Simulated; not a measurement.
# Layer-resolved density of states of 2H-TiCl₂ monolayer

The density of states of 2H-TiCl₂ monolayer, projected onto the atoms of each layer (r²SCAN-D4, 48 × 48 k-points in the plane). Symbols along the top name the layers, the dashed line is the valence edge. The brightest or darkest 1 % of values share one colour.

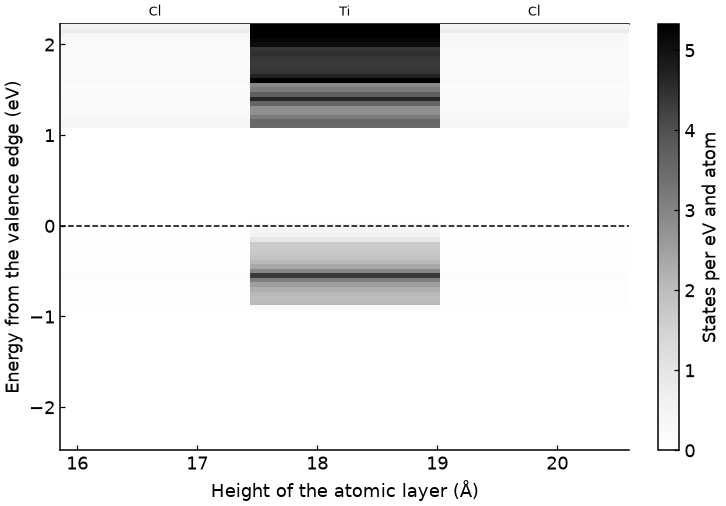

On this mesh of k-points the gap is 1.05 eV, and no layer has states in it. In the top 1 eV of the valence band the Ti layer at 18.2 Å has the most states per atom (1.77 per eV), in the lowest 1 eV of the conduction band the Ti layer at 18.2 Å (3.84). Only some of the empty bands were computed, so the map stops below the last of them and may lack states near its top. Whether such a sheet can be made isn't tested here.

The run (SCF, bands and DOS, r2SCAN-D4, TiCl2, 3 atoms, k-mesh 48×48×1, cutoff 500 eV) took 1.8 min on 4 threads of Arm Neoverse V1, shared host.
